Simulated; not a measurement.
Run report: WSe2, single-point calculation

WSe2 (slab, 6 atoms in the cell), computed with DFT, PBE, dispersion d3bj, plane waves, PAW, no spin polarisation.

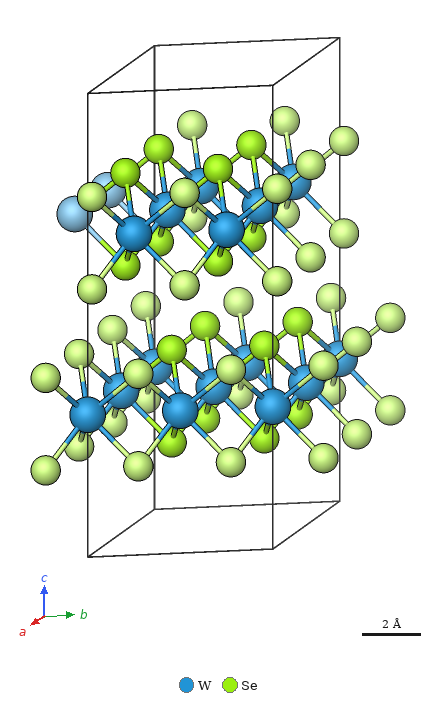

*The structure (ball-and-stick view of the 2 × 2 repeat of the cell, with the vacuum cut short, seen slightly off an axis; neighbours outside the cell are drawn fainter).*

Results in brief

- outcome: converged
- electrons treated: 92
- free energy: −42651.6272 eV
- Fermi energy: 5.263 eV
- gap on the k-point mesh: 1.44 eV
- largest force (length of the vector): 0.006 eV/Å
- hardware: 1 thread of Intel Xeon (Emerald Rapids), 32 GiB of memory available, shared host
- wall time: 14 s
- peak memory: 0.66 GiB

Settings chosen away from the usual ones: basis.ecutrho_ratio set to 6. Spin–orbit coupling is left out, which matters for W.

Input file
```yaml
crystal:
  lattice:
    - [3.28568884, 0.0, 0.0]
    - [-1.64284442, 2.8454900043, 0.0]
    - [0.0, 0.0, 24.2378253952]
  atoms:
    - { symbol: W, position: [0.0, 0.0, 0.2551525454] }
    - { symbol: Se, position: [0.3333333333, 0.6666666667, 0.3245610526] }
    - { symbol: Se, position: [0.3333333333, 0.6666666667, 0.1856602202] }
    - { symbol: W, position: [0.0, 0.5, 0.5238681287] }
    - { symbol: Se, position: [0.3333333333, 1.1666666667, 0.5933541087] }
    - { symbol: Se, position: [0.3333333333, 1.1666666667, 0.4544609063] }
basis:
  ecutwfc: 420
  ecutrho_ratio: 6
kpoints:
  mp_grid: { grid: [9, 9, 1] }
hamiltonian:
  xc: pbe
  dispersion: d3bj
scf:
  occupations: { method: gaussian, width: 0.05 }
output:
  forces: true
  eigenvalues: true
efield:
  axis: 3
  dipole_correction: true
  ramp_width: 0.04
```

Launched with:
```bash
dft run input.yaml --threads 1 --pin off --max-ram 3072MiB --backend cpu --events-out ev --progress --plain --runs-dir out
```

Log
```
Engine: dft, x86_64-unknown-linux-gnu
Pseudopotentials: kind: paw
Pseudopotential: W, paw, valence charge 14, recommended cutoff 420 eV (normal), W.paw
Pseudopotential: Se, paw, valence charge 16, recommended cutoff 420 eV (normal), Se.paw
Functional definition: PBE
  parameter kappa = 0.804
  parameter beta = 0.06672455060314922
  exchange = pbe_x(kappa = kappa, mu = beta*pi^2/3)
  correlation = pbe_c(beta = beta)
Crystal: 6 atoms, lattice volume = 226.609 Å³
Basis set: ecut = 420 eV, 4497 PW (Γ), exchange–correlation on 54×54×400 points (8 copies of the dense FFT grid, shifted against one another)
Bands: 56, of which v1, the nominal top of the filled ones, is band 46 counted from 1 (45 counted from 0)
Symmetry: 2 space group operations
Space group: Cm (ITA 8), of the structure as read, at distance tolerance 6.1e-5 Å
k-points: 25 of 81 (time reversal used)
Non-local potential: W, projectors of the file, l = 0: 3, l = 1: 2, l = 2: 2, l = 3: 1
Non-local potential: Se, projectors of the file, l = 0: 2, l = 1: 2, l = 2: 3, l = 3: 1
PAW form: soft (Blöchl's): semilocal exchange-correlation on the pseudo side does not see the compensation charge
PAW one-centre angular grid: W, 590 points (default); XC on 64 Gauss nodes
PAW one-centre angular grid: Se, 590 points (default); XC on 64 Gauss nodes
Initial density: superposition of atomic densities (neutral atoms: chi_scale 0, normalization atom), corrected by the library's trained network
Initial wavefunctions: pseudopotential atomic-orbital guess
Functional: x = pbe(κ = 0.804, μ = 0.2195149727645171), c = pbe(β = 0.06672455060314922)
SCF iter   1: F=—  HF=-42651.620216 eV  |F-HF|=—  |Δ(HF+E_count)|=         —  Δρ=3.53e-3  dr2=5.12e-2  ethr=1.77e-3  p=-0.000 e·Å  D=-1.70e-6 V/Å  ΔV_dip=0.00 eV  dr2_dipole=6.87e-10  V_vac-E_F(+/−)=4.17/4.17 eV  ⟨swp⟩=9.2  Hψ=5794  notcnv=0  defer=2
efield: sawtooth ramp at fractional position 0.8695 (placed from the atoms, in the widest stretch of the axis that holds none; the zero of the levels goes with the place), width 0.0400; the density the first Hamiltonian is built on has a dipole p = -0.000 e·Å; the dipole correction subtracts the counter field D = -1.70e-6 V/Å, which shifts the + side's vacuum level by +0.00 eV against the − side's; the planar-averaged density in the ramp window peaks in size at 2.3e-5 e/Å³
preconditioner: auto → Resta (q_TF=auto, 2.348 Å⁻¹)  ε∞=3.8  [insulator: Δε(μ)=1.416 eV  Ē_g=8.841 eV  σ=0.050 eV  W_gap=1.00  n_scr=60 (ndim 8)  ℏωp=14.8 eV  f_vac=0.466  D(μ)=0.00/eV (n_scr^D=0)  ε∞_Penn≈3.8  vacuum switching on, ρ_ref=5.7e-3 e/Å³]
SCF iter   2: F=—  HF=-42651.625018 eV  |F-HF|=—  |Δ(HF+E_count)|=   4.80e-3  Δρ=2.11e-3  dr2=2.45e-2  ethr=5.57e-5  p=-0.000 e·Å  D=-6.45e-6 V/Å  ΔV_dip=0.00 eV  dr2_dipole=1.23e-9  V_vac-E_F(+/−)=4.32/4.32 eV  ⟨swp⟩=2.1  Hψ=2182  notcnv=0  defer=64
SCF iter   3: F=—  HF=-42651.624780 eV  |F-HF|=—  |Δ(HF+E_count)|=   2.38e-4  Δρ=1.44e-3  dr2=1.78e-3  ethr=2.66e-5  p=-0.000 e·Å  D=-3.41e-6 V/Å  ΔV_dip=0.00 eV  dr2_dipole=1.47e-11  V_vac-E_F(+/−)=4.25/4.25 eV  ⟨swp⟩=2.0  Hψ=1702  notcnv=0  defer=64
SCF iter   4: F=—  HF=-42651.627287 eV  |F-HF|=—  |Δ(HF+E_count)|=   2.51e-3  Δρ=2.31e-4  dr2=1.30e-4  ethr=1.94e-6  p=-0.000 e·Å  D=-6.08e-6 V/Å  ΔV_dip=0.00 eV  dr2_dipole=1.21e-10  V_vac-E_F(+/−)=4.26/4.26 eV  ⟨swp⟩=2.4  Hψ=1956  notcnv=0  defer=64
SCF iter   5: F=—  HF=-42651.627329 eV  |F-HF|=—  |Δ(HF+E_count)|=   4.16e-5  Δρ=6.44e-5  dr2=1.51e-5  ethr=1.41e-7  p=-0.000 e·Å  D=-4.15e-6 V/Å  ΔV_dip=0.00 eV  dr2_dipole=2.68e-11  V_vac-E_F(+/−)=4.25/4.25 eV  ⟨swp⟩=2.7  Hψ=2388  notcnv=0  defer=64
SCF iter   6: F=—  HF=-42651.627220 eV  |F-HF|=—  |Δ(HF+E_count)|=   1.09e-4  Δρ=2.92e-5  dr2=2.84e-6  ethr=1.64e-8  p=-0.000 e·Å  D=-4.80e-6 V/Å  ΔV_dip=0.00 eV  dr2_dipole=1.87e-11  V_vac-E_F(+/−)=4.25/4.25 eV  ⟨swp⟩=2.0  Hψ=1998  notcnv=0  defer=64
SCF iter   7: F=—  HF=-42651.627222 eV  |F-HF|=—  |Δ(HF+E_count)|=   2.07e-6  Δρ=9.76e-6  dr2=4.57e-7  ethr=3.09e-9  p=-0.000 e·Å  D=-3.56e-6 V/Å  ΔV_dip=0.00 eV  dr2_dipole=2.89e-11  V_vac-E_F(+/−)=4.25/4.25 eV  ⟨swp⟩=2.0  Hψ=1740  notcnv=0  defer=64
SCF iter   8: F=-42651.627222 eV  HF=-42651.627222 eV  |F-HF|=4.01e-9  |Δ(HF+E_count)|=   3.06e-7  Δρ=2.71e-6  dr2=4.09e-8  ethr=1.09e-10  p=-0.000 e·Å  D=-5.85e-6 V/Å  ΔV_dip=0.00 eV  dr2_dipole=4.06e-10  V_vac-E_F(+/−)=4.25/4.25 eV  ⟨swp⟩=12.8  Hψ=6532  notcnv=0
SCF 1 converged in 8 iterations: F = -42651.627222 eV  dr2 = 4.09e-8
  greatest PAW one-centre occupation: 1.000 electrons in one spin orbital (limit 2), on the Se atom at site 5 (counted from 0), in its partial waves of l = 2
```

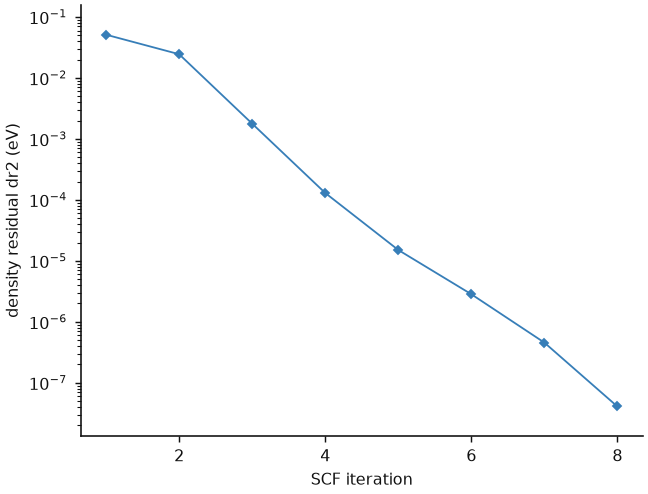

*Convergence of the self-consistent field: density residual dr2 against the SCF iteration.*

The residual falls at every step.

```
SCF converged after 8 iterations
Free energy (F): -42651.627222 eV
Harris-Foulkes:  -42651.627222 eV  (|F-HF|=4.01e-9)
Internal energy: -42651.627222 eV  (E = F + TS)
E sigma→0 (E₀):  -42651.627222 eV
Fermi energy:    5.263416 eV
Dipole field:    D = 0.000020 V/Å  (p = 0.000025 e·Å, saw-weighted, corrected)
Work function:   Φ+ = 4.2480 eV   Φ− = 4.2485 eV
Levels:          The Fermi level and band energies are counted from a zero that moves with the ramp; work functions are not
--- Per-component energies (eV) ---
  E_band       = -2437.300558
  E_kinetic    = 1378.667040
  E_local      = -90551.188615  (includes V_loc(G=0)·N_el)
  E_nonlocal   = -2379.801550
  E_hartree    = 44682.061922
  E_xc         = -952.804483
  E_vxc        = -873.190881  (∫ρ·V_xc dr)
  E_paw        = -24771.086138  (= ΣΔE_a)
  E_vpaw       = 624.123215  (= ΣTr[D̂ρ^β])
  E_aug_tail   = -0.000352  (compensation charges beyond the density's cutoff)
  E_efield     = 0.000000  (sawtooth field / dipole correction)
  E_vefield    = -0.000000  (∫n·V_field dr)
  E_ewald      = 29944.920373
  E_disp       = -2.395420  (pairwise vdW)
  E_smearing   = -0.000000  (= −TS)
  E_closure    = -0.000000  (closes the sum)
  Σ components = -42651.627222   (vs F -42651.627222, Δ=0.00e0)
--- Forces (eV/Å), atoms counted from 1 ---
  atom   1  W      0.00109288     0.00063098    -0.00133989
  atom   2  Se     0.00330208     0.00190646    -0.00257906
  atom   3  Se    -0.00439286    -0.00253622     0.00318782
  atom   4  W      0.00109210     0.00063053    -0.00044657
  atom   5  Se    -0.00439181    -0.00253561    -0.00068348
  atom   6  Se     0.00330341     0.00190723     0.00185216
  max |Σ_I F_I| component: 9.02e-6 eV/Å
--- Band table (eV; the first three rows and the last of 25) ---
  k-point 0: bands = ["-69.5090", "-69.5089", "-43.0998", "-43.0998", "-43.0998", "-43.0998", "-43.0872", "-43.0872", "-43.0872", "-43.0872", "-43.0727", "-43.0721", "-43.0717", "-43.0715", "-43.0605", "-43.0601", "-43.0546", "-43.0545", "-43.0544", "-43.0544", "-43.0410", "-43.0409", "-33.7991", "-33.7990", "-33.6592", "-33.6592", "-33.6587", "-33.6587", "-10.4537", "-10.3209", "-9.2442", "-9.0388", "-2.1234", "-1.5607", "1.6096", "2.1290", "2.1361", "2.1429", "2.1497", "2.7654", "3.2495", "3.2631", "3.2755", "3.2872", "3.8500", "4.5446", "7.3230", "7.4005", "7.4486", "7.4714", "7.5336", "7.5602", "7.6104", "7.6841", "8.7979", "8.9940"]
  k-point 1: bands = ["-69.5077", "-69.5076", "-43.0998", "-43.0998", "-43.0993", "-43.0992", "-43.0872", "-43.0872", "-43.0867", "-43.0866", "-43.0728", "-43.0723", "-43.0718", "-43.0717", "-43.0603", "-43.0598", "-43.0548", "-43.0547", "-43.0545", "-43.0545", "-43.0407", "-43.0407", "-33.7934", "-33.7933", "-33.6871", "-33.6871", "-33.6653", "-33.6653", "-10.2683", "-10.1363", "-9.1440", "-8.9486", "-1.8874", "-1.3264", "1.3859", "1.5860", "1.6112", "2.1998", "2.3179", "2.3184", "2.9647", "2.9653", "3.1697", "3.3839", "3.8411", "4.3299", "6.8893", "7.0077", "7.0948", "7.1641", "7.3604", "7.3620", "7.7337", "7.7338", "9.2065", "9.3627"]
  k-point 2: bands = ["-69.5046", "-69.5045", "-43.0998", "-43.0998", "-43.0980", "-43.0979", "-43.0872", "-43.0872", "-43.0853", "-43.0853", "-43.0732", "-43.0728", "-43.0720", "-43.0719", "-43.0596", "-43.0592", "-43.0553", "-43.0553", "-43.0547", "-43.0547", "-43.0401", "-43.0400", "-33.7789", "-33.7788", "-33.7574", "-33.7574", "-33.6817", "-33.6817", "-9.7548", "-9.6284", "-8.8678", "-8.7029", "-1.2847", "-0.7518", "0.4331", "0.4776", "0.8068", "1.2121", "2.3536", "2.3542", "2.7020", "2.7729", "2.7836", "3.0478", "3.5706", "3.6690", "6.2209", "6.6137", "6.9325", "6.9382", "7.0788", "7.4226", "8.2824", "8.2833", "9.8763", "10.0147"]
  k-point 24: bands = ["-69.4982", "-69.4981", "-43.0995", "-43.0995", "-43.0956", "-43.0955", "-43.0868", "-43.0868", "-43.0830", "-43.0829", "-43.0735", "-43.0734", "-43.0731", "-43.0728", "-43.0583", "-43.0578", "-43.0561", "-43.0561", "-43.0553", "-43.0553", "-43.0387", "-43.0387", "-33.8851", "-33.8851", "-33.7485", "-33.7484", "-33.7317", "-33.7317", "-8.3860", "-8.2525", "-8.1480", "-8.0455", "-1.8387", "-1.7014", "-0.8459", "-0.6701", "0.0345", "0.4698", "1.2368", "1.3152", "1.9802", "2.3550", "2.4569", "2.5360", "3.8831", "4.0495", "6.7810", "6.8703", "7.2783", "7.4652", "8.0944", "8.1277", "8.2453", "8.7436", "8.9191", "9.6826"]
```

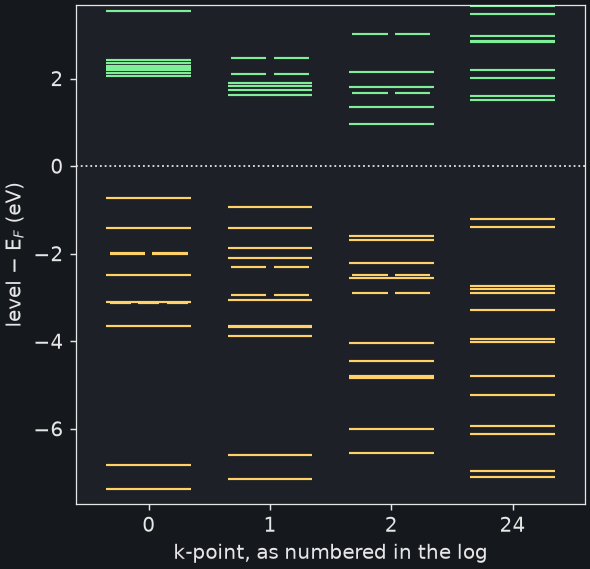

*Kohn–Sham levels near the Fermi level (dotted) at the few k-points that the log prints; levels within 0.02 eV of each other stand side by side.*

Among these points the highest filled and lowest empty levels are 1.68 eV apart; the gap on the full mesh, 1.44 eV, has an edge at a point that isn't printed.
